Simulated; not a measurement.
**Molecular dynamics, with input and output: TaNH₃BrClF₃ (part 1 of 5)**

- system: TaNH₃BrClF₃
- method: RKS PBE/def2-SVP

It belongs to a series of runs on one base structure; here: dynamics from the highest image of the converged band. Figures and captions count atoms from 1; the log counts them from 0 in places.

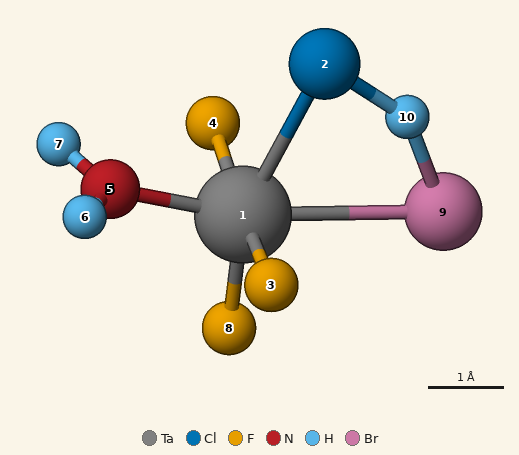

*The structure as given in the input (ball-and-stick view, seen at a tilt; atoms are numbered from 1 in the order of the input). Sticks mark near contacts.*

Bond lengths as drawn: Br–H 1.73 Å, Br–Ta 2.79 Å, Cl–H 1.56 Å, Cl–Ta 2.61 Å, F–Ta 1.88 to 1.90 Å, H–N 1.03 Å and N–Ta 1.96 Å.

### The input
```yaml
crystal:
  periodic: [false, false, false]
  atoms:
    - { symbol: Ta, position_ang: [-0.157577, -0.209045, 0.242247] }
    - { symbol: Cl, position_ang: [2.344383, 0.474749, 0.500053] }
    - { symbol: F, position_ang: [-0.298773, 0.206271, 2.087074] }
    - { symbol: F, position_ang: [0.23898, -0.376333, -1.604879] }
    - { symbol: "N", position_ang: [-0.777286, 1.613325, -0.136895] }
    - { symbol: H, position_ang: [-1.064693, 2.288922, 0.581447] }
    - { symbol: H, position_ang: [-0.821333, 2.025568, -1.076572] }
    - { symbol: F, position_ang: [-1.703678, -1.276708, 0.187035] }
    - { symbol: Br, position_ang: [1.304956, -2.514547, 0.816876] }
    - { symbol: H, position_ang: [2.255822, -1.069104, 0.728715] }
basis:
  gaussian: { orbitals: def2-SVP }
hamiltonian:
  xc: pbe
md:
  timestep: 0.5
  n_steps: 200
  ensemble: nve
  temperature: 100.0
  initial_velocities: maxwell_boltzmann
  seed: 5847
```

Run as:
```bash
dft run input.yaml --threads 4 --pin off --max-ram 5120MiB --backend cpu --events-out ev --progress --plain --runs-dir out
```

### Log
```
Engine: dft, aarch64-unknown-linux-gnu
Functional definition: PBE
  parameter kappa = 0.804
  parameter beta = 0.06672455060314922
  exchange = pbe_x(kappa = kappa, mu = beta*pi^2/3)
  correlation = pbe_c(beta = beta)
1634 factors; their error is unknown
mean field evaluation 1: about -93760.9873 eV, gradient 8.6e1 eV
mean field evaluation 2: about -93600.6634 eV, gradient 2.8e2 eV
mean field evaluation 4: about -93773.4720 eV, gradient 2.7e1 eV
mean field evaluation 8: about -93774.8912 eV, gradient 6.7e-1 eV
mean field evaluation 16: about -93774.7688 eV, gradient 1.3e-3 eV
mean field -93774.76883756 eV, -3446.1591919590 hartree, gradient 5.0e-5 eV, S^2 0.000000; 0 other end points of the search recorded, 0 dependent functions left out
the calculation of the forces begins
reference -93774.76890336 eV, -3446.1591943773 hartree; 51, 51 occupied and 102, 102 virtual orbitals, 1634 factors
md step     0: t =     0.00 fs  T =   100.0 K  F+E_penalty+E_count = -93774.76883756 eV  E_kin = 0.103408 eV  conserved = -93774.66542956 eV  (32 SCF iters)
these checks for a lower state are left out or cut short: starts, cluster_reference, orbital_swaps, neighbouring_geometries, increment
1634 factors; their error is unknown
mean field -93774.76615498 eV, -3446.1590933759 hartree, gradient 1.4e-5 eV, S^2 0.000000; 0 other end points of the search recorded, 0 dependent functions left out
the calculation of the forces begins
reference -93774.76622078 eV, -3446.1590957942 hartree; 51, 51 occupied and 102, 102 virtual orbitals, 1634 factors
md step     1: t =     0.50 fs  T =    97.5 K  F+E_penalty+E_count = -93774.76615498 eV  E_kin = 0.100781 eV  conserved = -93774.66537419 eV  (34 SCF iters)
[... from here on the SCF iterations and repeated set-up lines of each step are left out, up to the last step ...]
md step     2: t =     1.00 fs  T =    90.9 K  F+E_penalty+E_count = -93774.75913675 eV  E_kin = 0.093947 eV  conserved = -93774.66518968 eV  (35 SCF iters)
md step     3: t =     1.50 fs  T =    82.9 K  F+E_penalty+E_count = -93774.75070648 eV  E_kin = 0.085752 eV  conserved = -93774.66495475 eV  (35 SCF iters)
md step     4: t =     2.00 fs  T =    77.1 K  F+E_penalty+E_count = -93774.74452137 eV  E_kin = 0.079734 eV  conserved = -93774.66478696 eV  (34 SCF iters)
md step     5: t =     2.50 fs  T =    75.8 K  F+E_penalty+E_count = -93774.74317265 eV  E_kin = 0.078396 eV  conserved = -93774.66477676 eV  (34 SCF iters)
md step     6: t =     3.00 fs  T =    79.2 K  F+E_penalty+E_count = -93774.74681909 eV  E_kin = 0.081891 eV  conserved = -93774.66492842 eV  (34 SCF iters)
md step     7: t =     3.50 fs  T =    85.1 K  F+E_penalty+E_count = -93774.75312141 eV  E_kin = 0.087964 eV  conserved = -93774.66515770 eV  (34 SCF iters)
md step     8: t =     4.00 fs  T =    90.1 K  F+E_penalty+E_count = -93774.75851212 eV  E_kin = 0.093164 eV  conserved = -93774.66534819 eV  (34 SCF iters)
md step     9: t =     4.50 fs  T =    91.4 K  F+E_penalty+E_count = -93774.75997710 eV  E_kin = 0.094560 eV  conserved = -93774.66541727 eV  (34 SCF iters)
md step    10: t =     5.00 fs  T =    88.0 K  F+E_penalty+E_count = -93774.75635689 eV  E_kin = 0.091010 eV  conserved = -93774.66534738 eV  (35 SCF iters)
md step    11: t =     5.50 fs  T =    80.7 K  F+E_penalty+E_count = -93774.74866129 eV  E_kin = 0.083483 eV  conserved = -93774.66517845 eV  (35 SCF iters)
md step    12: t =     6.00 fs  T =    72.0 K  F+E_penalty+E_count = -93774.73947624 eV  E_kin = 0.074495 eV  conserved = -93774.66498163 eV  (34 SCF iters)
md step    13: t =     6.50 fs  T =    64.8 K  F+E_penalty+E_count = -93774.73185536 eV  E_kin = 0.067024 eV  conserved = -93774.66483134 eV  (35 SCF iters)
md step    14: t =     7.00 fs  T =    61.3 K  F+E_penalty+E_count = -93774.72814373 eV  E_kin = 0.063362 eV  conserved = -93774.66478149 eV  (34 SCF iters)
md step    15: t =     7.50 fs  T =    62.2 K  F+E_penalty+E_count = -93774.72912158 eV  E_kin = 0.064273 eV  conserved = -93774.66484906 eV  (35 SCF iters)
md step    16: t =     8.00 fs  T =    66.5 K  F+E_penalty+E_count = -93774.73373322 eV  E_kin = 0.068724 eV  conserved = -93774.66500913 eV  (35 SCF iters)
md step    17: t =     8.50 fs  T =    71.8 K  F+E_penalty+E_count = -93774.73948176 eV  E_kin = 0.074279 eV  conserved = -93774.66520304 eV  (35 SCF iters)
md step    18: t =     9.00 fs  T =    75.4 K  F+E_penalty+E_count = -93774.74336111 eV  E_kin = 0.078005 eV  conserved = -93774.66535621 eV  (35 SCF iters)
md step    19: t =     9.50 fs  T =    75.1 K  F+E_penalty+E_count = -93774.74303383 eV  E_kin = 0.077632 eV  conserved = -93774.66540212 eV  (35 SCF iters)
md step    20: t =    10.00 fs  T =    70.2 K  F+E_penalty+E_count = -93774.73786431 eV  E_kin = 0.072555 eV  conserved = -93774.66530945 eV  (35 SCF iters)
md step    21: t =    10.50 fs  T =    62.2 K  F+E_penalty+E_count = -93774.72937512 eV  E_kin = 0.064269 eV  conserved = -93774.66510606 eV  (34 SCF iters)
md step    22: t =    11.00 fs  T =    54.1 K  F+E_penalty+E_count = -93774.72077492 eV  E_kin = 0.055894 eV  conserved = -93774.66488137 eV  (35 SCF iters)
md step    23: t =    11.50 fs  T =    49.1 K  F+E_penalty+E_count = -93774.71555536 eV  E_kin = 0.050805 eV  conserved = -93774.66475003 eV  (35 SCF iters)
md step    24: t =    12.00 fs  T =    49.3 K  F+E_penalty+E_count = -93774.71574166 eV  E_kin = 0.050957 eV  conserved = -93774.66478481 eV  (35 SCF iters)
md step    25: t =    12.50 fs  T =    54.0 K  F+E_penalty+E_count = -93774.72079712 eV  E_kin = 0.055830 eV  conserved = -93774.66496729 eV  (35 SCF iters)
md step    26: t =    13.00 fs  T =    60.6 K  F+E_penalty+E_count = -93774.72790168 eV  E_kin = 0.062702 eV  conserved = -93774.66519963 eV  (35 SCF iters)
md step    27: t =    13.50 fs  T =    65.8 K  F+E_penalty+E_count = -93774.73343240 eV  E_kin = 0.068065 eV  conserved = -93774.66536733 eV  (35 SCF iters)
md step    28: t =    14.00 fs  T =    67.0 K  F+E_penalty+E_count = -93774.73472203 eV  E_kin = 0.069321 eV  conserved = -93774.66540117 eV  (35 SCF iters)
md step    29: t =    14.50 fs  T =    63.7 K  F+E_penalty+E_count = -93774.73115907 eV  E_kin = 0.065859 eV  conserved = -93774.66529985 eV  (35 SCF iters)
md step    30: t =    15.00 fs  T =    57.2 K  F+E_penalty+E_count = -93774.72424697 eV  E_kin = 0.059131 eV  conserved = -93774.66511632 eV  (34 SCF iters)
md step    31: t =    15.50 fs  T =    50.2 K  F+E_penalty+E_count = -93774.71680424 eV  E_kin = 0.051877 eV  conserved = -93774.66492758 eV  (35 SCF iters)
md step    32: t =    16.00 fs  T =    45.4 K  F+E_penalty+E_count = -93774.71176252 eV  E_kin = 0.046958 eV  conserved = -93774.66480475 eV  (35 SCF iters)
md step    33: t =    16.50 fs  T =    44.7 K  F+E_penalty+E_count = -93774.71104195 eV  E_kin = 0.046252 eV  conserved = -93774.66479014 eV  (35 SCF iters)
md step    34: t =    17.00 fs  T =    48.3 K  F+E_penalty+E_count = -93774.71487511 eV  E_kin = 0.049989 eV  conserved = -93774.66488589 eV  (35 SCF iters)
md step    35: t =    17.50 fs  T =    54.8 K  F+E_penalty+E_count = -93774.72176601 eV  E_kin = 0.056710 eV  conserved = -93774.66505616 eV  (34 SCF iters)
md step    36: t =    18.00 fs  T =    61.7 K  F+E_penalty+E_count = -93774.72905582 eV  E_kin = 0.063816 eV  conserved = -93774.66523990 eV  (34 SCF iters)
md step    37: t =    18.50 fs  T =    66.3 K  F+E_penalty+E_count = -93774.73389430 eV  E_kin = 0.068526 eV  conserved = -93774.66536866 eV  (34 SCF iters)
md step    38: t =    19.00 fs  T =    66.7 K  F+E_penalty+E_count = -93774.73432481 eV  E_kin = 0.068938 eV  conserved = -93774.66538681 eV  (34 SCF iters)
md step    39: t =    19.50 fs  T =    62.7 K  F+E_penalty+E_count = -93774.73014644 eV  E_kin = 0.064872 eV  conserved = -93774.66527465 eV  (34 SCF iters)
md step    40: t =    20.00 fs  T =    56.2 K  F+E_penalty+E_count = -93774.72318648 eV  E_kin = 0.058118 eV  conserved = -93774.66506865 eV  (35 SCF iters)
md step    41: t =    20.50 fs  T =    50.1 K  F+E_penalty+E_count = -93774.71669211 eV  E_kin = 0.051831 eV  conserved = -93774.66486065 eV  (35 SCF iters)
md step    42: t =    21.00 fs  T =    47.5 K  F+E_penalty+E_count = -93774.71389364 eV  E_kin = 0.049135 eV  conserved = -93774.66475885 eV  (33 SCF iters)
md step    43: t =    21.50 fs  T =    49.8 K  F+E_penalty+E_count = -93774.71635699 eV  E_kin = 0.051534 eV  conserved = -93774.66482301 eV  (35 SCF iters)
md step    44: t =    22.00 fs  T =    56.2 K  F+E_penalty+E_count = -93774.72309072 eV  E_kin = 0.058069 eV  conserved = -93774.66502150 eV  (35 SCF iters)
md step    45: t =    22.50 fs  T =    63.6 K  F+E_penalty+E_count = -93774.73102600 eV  E_kin = 0.065776 eV  conserved = -93774.66525044 eV  (35 SCF iters)
md step    46: t =    23.00 fs  T =    68.8 K  F+E_penalty+E_count = -93774.73659200 eV  E_kin = 0.071194 eV  conserved = -93774.66539838 eV  (35 SCF iters)
md step    47: t =    23.50 fs  T =    69.7 K  F+E_penalty+E_count = -93774.73743179 eV  E_kin = 0.072027 eV  conserved = -93774.66540497 eV  (34 SCF iters)
md step    48: t =    24.00 fs  T =    65.8 K  F+E_penalty+E_count = -93774.73336246 eV  E_kin = 0.068082 eV  conserved = -93774.66528006 eV  (35 SCF iters)
md step    49: t =    24.50 fs  T =    59.2 K  F+E_penalty+E_count = -93774.72625816 eV  E_kin = 0.061172 eV  conserved = -93774.66508633 eV  (35 SCF iters)
md step    50: t =    25.00 fs  T =    52.4 K  F+E_penalty+E_count = -93774.71909631 eV  E_kin = 0.054190 eV  conserved = -93774.66490584 eV  (34 SCF iters)
md step    51: t =    25.50 fs  T =    48.2 K  F+E_penalty+E_count = -93774.71467919 eV  E_kin = 0.049872 eV  conserved = -93774.66480705 eV  (35 SCF iters)
md step    52: t =    26.00 fs  T =    48.1 K  F+E_penalty+E_count = -93774.71455295 eV  E_kin = 0.049731 eV  conserved = -93774.66482218 eV  (34 SCF iters)
md step    53: t =    26.50 fs  T =    51.8 K  F+E_penalty+E_count = -93774.71848882 eV  E_kin = 0.053548 eV  conserved = -93774.66494036 eV  (35 SCF iters)
md step    54: t =    27.00 fs  T =    57.6 K  F+E_penalty+E_count = -93774.72464398 eV  E_kin = 0.059528 eV  conserved = -93774.66511608 eV  (34 SCF iters)
md step    55: t =    27.50 fs  T =    62.9 K  F+E_penalty+E_count = -93774.73027946 eV  E_kin = 0.064994 eV  conserved = -93774.66528571 eV  (34 SCF iters)
md step    56: t =    28.00 fs  T =    65.2 K  F+E_penalty+E_count = -93774.73277346 eV  E_kin = 0.067388 eV  conserved = -93774.66538520 eV  (34 SCF iters)
md step    57: t =    28.50 fs  T =    63.1 K  F+E_penalty+E_count = -93774.73063372 eV  E_kin = 0.065265 eV  conserved = -93774.66536905 eV  (35 SCF iters)
md step    58: t =    29.00 fs  T =    57.0 K  F+E_penalty+E_count = -93774.72419840 eV  E_kin = 0.058968 eV  conserved = -93774.66523061 eV  (35 SCF iters)
md step    59: t =    29.50 fs  T =    49.0 K  F+E_penalty+E_count = -93774.71570018 eV  E_kin = 0.050681 eV  conserved = -93774.66501898 eV  (35 SCF iters)
md step    60: t =    30.00 fs  T =    42.2 K  F+E_penalty+E_count = -93774.70846526 eV  E_kin = 0.043634 eV  conserved = -93774.66483147 eV  (35 SCF iters)
md step    61: t =    30.50 fs  T =    39.3 K  F+E_penalty+E_count = -93774.70539965 eV  E_kin = 0.040631 eV  conserved = -93774.66476856 eV  (34 SCF iters)
md step    62: t =    31.00 fs  T =    41.2 K  F+E_penalty+E_count = -93774.70746587 eV  E_kin = 0.042595 eV  conserved = -93774.66487046 eV  (35 SCF iters)
md step    63: t =    31.50 fs  T =    46.4 K  F+E_penalty+E_count = -93774.71308743 eV  E_kin = 0.048002 eV  conserved = -93774.66508541 eV  (34 SCF iters)
md step    64: t =    32.00 fs  T =    51.9 K  F+E_penalty+E_count = -93774.71893517 eV  E_kin = 0.053634 eV  conserved = -93774.66530132 eV  (35 SCF iters)
md step    65: t =    32.50 fs  T =    54.4 K  F+E_penalty+E_count = -93774.72163535 eV  E_kin = 0.056222 eV  conserved = -93774.66541322 eV  (34 SCF iters)
md step    66: t =    33.00 fs  T =    52.2 K  F+E_penalty+E_count = -93774.71938741 eV  E_kin = 0.054010 eV  conserved = -93774.66537737 eV  (35 SCF iters)
md step    67: t =    33.50 fs  T =    45.9 K  F+E_penalty+E_count = -93774.71266849 eV  E_kin = 0.047447 eV  conserved = -93774.66522177 eV  (35 SCF iters)
md step    68: t =    34.00 fs  T =    37.5 K  F+E_penalty+E_count = -93774.70383320 eV  E_kin = 0.038812 eV  conserved = -93774.66502153 eV  (34 SCF iters)
md step    69: t =    34.50 fs  T =    30.1 K  F+E_penalty+E_count = -93774.69596412 eV  E_kin = 0.031103 eV  conserved = -93774.66486067 eV  (35 SCF iters)
md step    70: t =    35.00 fs  T =    25.9 K  F+E_penalty+E_count = -93774.69156293 eV  E_kin = 0.026765 eV  conserved = -93774.66479783 eV  (35 SCF iters)
md step    71: t =    35.50 fs  T =    25.9 K  F+E_penalty+E_count = -93774.69162030 eV  E_kin = 0.026772 eV  conserved = -93774.66484819 eV  (34 SCF iters)
md step    72: t =    36.00 fs  T =    29.4 K  F+E_penalty+E_count = -93774.69535918 eV  E_kin = 0.030374 eV  conserved = -93774.66498504 eV  (35 SCF iters)
md step    73: t =    36.50 fs  T =    34.3 K  F+E_penalty+E_count = -93774.70064117 eV  E_kin = 0.035486 eV  conserved = -93774.66515533 eV  (34 SCF iters)
md step    74: t =    37.00 fs  T =    38.2 K  F+E_penalty+E_count = -93774.70480403 eV  E_kin = 0.039506 eV  conserved = -93774.66529817 eV  (34 SCF iters)
md step    75: t =    37.50 fs  T =    38.9 K  F+E_penalty+E_count = -93774.70563595 eV  E_kin = 0.040276 eV  conserved = -93774.66536000 eV  (35 SCF iters)
md step    76: t =    38.00 fs  T =    35.7 K  F+E_penalty+E_count = -93774.70222654 eV  E_kin = 0.036917 eV  conserved = -93774.66530919 eV  (34 SCF iters)
md step    77: t =    38.50 fs  T =    29.3 K  F+E_penalty+E_count = -93774.69544607 eV  E_kin = 0.030293 eV  conserved = -93774.66515305 eV  (35 SCF iters)
md step    78: t =    39.00 fs  T =    22.1 K  F+E_penalty+E_count = -93774.68779139 eV  E_kin = 0.022842 eV  conserved = -93774.66494949 eV  (35 SCF iters)
md step    79: t =    39.50 fs  T =    17.1 K  F+E_penalty+E_count = -93774.68245164 eV  E_kin = 0.017658 eV  conserved = -93774.66479395 eV  (35 SCF iters)
md step    80: t =    40.00 fs  T =    16.5 K  F+E_penalty+E_count = -93774.68183181 eV  E_kin = 0.017060 eV  conserved = -93774.66477213 eV  (35 SCF iters)
md step    81: t =    40.50 fs  T =    20.7 K  F+E_penalty+E_count = -93774.68625883 eV  E_kin = 0.021355 eV  conserved = -93774.66490368 eV  (35 SCF iters)
md step    82: t =    41.00 fs  T =    27.6 K  F+E_penalty+E_count = -93774.69369888 eV  E_kin = 0.028576 eV  conserved = -93774.66512316 eV  (35 SCF iters)
md step    83: t =    41.50 fs  T =    34.3 K  F+E_penalty+E_count = -93774.70075498 eV  E_kin = 0.035436 eV  conserved = -93774.66531870 eV  (35 SCF iters)
md step    84: t =    42.00 fs  T =    37.7 K  F+E_penalty+E_count = -93774.70437297 eV  E_kin = 0.038975 eV  conserved = -93774.66539760 eV  (35 SCF iters)
md step    85: t =    42.50 fs  T =    36.7 K  F+E_penalty+E_count = -93774.70327455 eV  E_kin = 0.037943 eV  conserved = -93774.66533195 eV  (35 SCF iters)
md step    86: t =    43.00 fs  T =    32.2 K  F+E_penalty+E_count = -93774.69841429 eV  E_kin = 0.033252 eV  conserved = -93774.66516258 eV  (35 SCF iters)
md step    87: t =    43.50 fs  T =    26.5 K  F+E_penalty+E_count = -93774.69237526 eV  E_kin = 0.027405 eV  conserved = -93774.66497044 eV  (34 SCF iters)
md step    88: t =    44.00 fs  T =    22.5 K  F+E_penalty+E_count = -93774.68812413 eV  E_kin = 0.023287 eV  conserved = -93774.66483673 eV  (34 SCF iters)
md step    89: t =    44.50 fs  T =    22.2 K  F+E_penalty+E_count = -93774.68774434 eV  E_kin = 0.022935 eV  conserved = -93774.66480967 eV  (35 SCF iters)
md step    90: t =    45.00 fs  T =    25.9 K  F+E_penalty+E_count = -93774.69166871 eV  E_kin = 0.026778 eV  conserved = -93774.66489066 eV  (35 SCF iters)
md step    91: t =    45.50 fs  T =    32.5 K  F+E_penalty+E_count = -93774.69863693 eV  E_kin = 0.033595 eV  conserved = -93774.66504242 eV  (33 SCF iters)
md step    92: t =    46.00 fs  T =    39.7 K  F+E_penalty+E_count = -93774.70627140 eV  E_kin = 0.041063 eV  conserved = -93774.66520795 eV  (34 SCF iters)
md step    93: t =    46.50 fs  T =    45.1 K  F+E_penalty+E_count = -93774.71197860 eV  E_kin = 0.046649 eV  conserved = -93774.66532948 eV  (35 SCF iters)
md step    94: t =    47.00 fs  T =    46.9 K  F+E_penalty+E_count = -93774.71387530 eV  E_kin = 0.048513 eV  conserved = -93774.66536188 eV  (35 SCF iters)
md step    95: t =    47.50 fs  T =    44.7 K  F+E_penalty+E_count = -93774.71150815 eV  E_kin = 0.046224 eV  conserved = -93774.66528464 eV  (34 SCF iters)
md step    96: t =    48.00 fs  T =    39.7 K  F+E_penalty+E_count = -93774.70615389 eV  E_kin = 0.041037 eV  conserved = -93774.66511671 eV  (35 SCF iters)
md step    97: t =    48.50 fs  T =    34.4 K  F+E_penalty+E_count = -93774.70047966 eV  E_kin = 0.035555 eV  conserved = -93774.66492439 eV  (35 SCF iters)
md step    98: t =    49.00 fs  T =    31.6 K  F+E_penalty+E_count = -93774.69748695 eV  E_kin = 0.032686 eV  conserved = -93774.66480141 eV  (35 SCF iters)
md step    99: t =    49.50 fs  T =    33.1 K  F+E_penalty+E_count = -93774.69906975 eV  E_kin = 0.034250 eV  conserved = -93774.66481942 eV  (35 SCF iters)
md step   100: t =    50.00 fs  T =    38.6 K  F+E_penalty+E_count = -93774.70493988 eV  E_kin = 0.039962 eV  conserved = -93774.66497801 eV  (34 SCF iters)
md step   101: t =    50.50 fs  T =    45.9 K  F+E_penalty+E_count = -93774.71264999 eV  E_kin = 0.047452 eV  conserved = -93774.66519750 eV  (35 SCF iters)
md step   102: t =    51.00 fs  T =    51.7 K  F+E_penalty+E_count = -93774.71880725 eV  E_kin = 0.053441 eV  conserved = -93774.66536581 eV  (33 SCF iters)
md step   103: t =    51.50 fs  T =    53.6 K  F+E_penalty+E_count = -93774.72078510 eV  E_kin = 0.055383 eV  conserved = -93774.66540183 eV  (34 SCF iters)
md step   104: t =    52.00 fs  T =    50.9 K  F+E_penalty+E_count = -93774.71797036 eV  E_kin = 0.052673 eV  conserved = -93774.66529694 eV  (34 SCF iters)
md step   105: t =    52.50 fs  T =    45.3 K  F+E_penalty+E_count = -93774.71193394 eV  E_kin = 0.046826 eV  conserved = -93774.66510771 eV  (34 SCF iters)
md step   106: t =    53.00 fs  T =    39.3 K  F+E_penalty+E_count = -93774.70557163 eV  E_kin = 0.040648 eV  conserved = -93774.66492359 eV  (34 SCF iters)
md step   107: t =    53.50 fs  T =    35.7 K  F+E_penalty+E_count = -93774.70172891 eV  E_kin = 0.036907 eV  conserved = -93774.66482184 eV  (34 SCF iters)
md step   108: t =    54.00 fs  T =    35.9 K  F+E_penalty+E_count = -93774.70199625 eV  E_kin = 0.037161 eV  conserved = -93774.66483571 eV  (34 SCF iters)
md step   109: t =    54.50 fs  T =    39.9 K  F+E_penalty+E_count = -93774.70617390 eV  E_kin = 0.041226 eV  conserved = -93774.66494768 eV  (34 SCF iters)
md step   110: t =    55.00 fs  T =    45.9 K  F+E_penalty+E_count = -93774.71251979 eV  E_kin = 0.047413 eV  conserved = -93774.66510719 eV  (33 SCF iters)
md step   111: t =    55.50 fs  T =    51.5 K  F+E_penalty+E_count = -93774.71853362 eV  E_kin = 0.053279 eV  conserved = -93774.66525456 eV  (35 SCF iters)
```

Cost: the PBE/def2-SVP dynamics run behind this (10 atoms in its input) took 10 min (wall time) on 4 threads of Arm Neoverse V1, with a peak memory of 0.25 GiB. The host was shared, so the time is rough. The program was a development build.
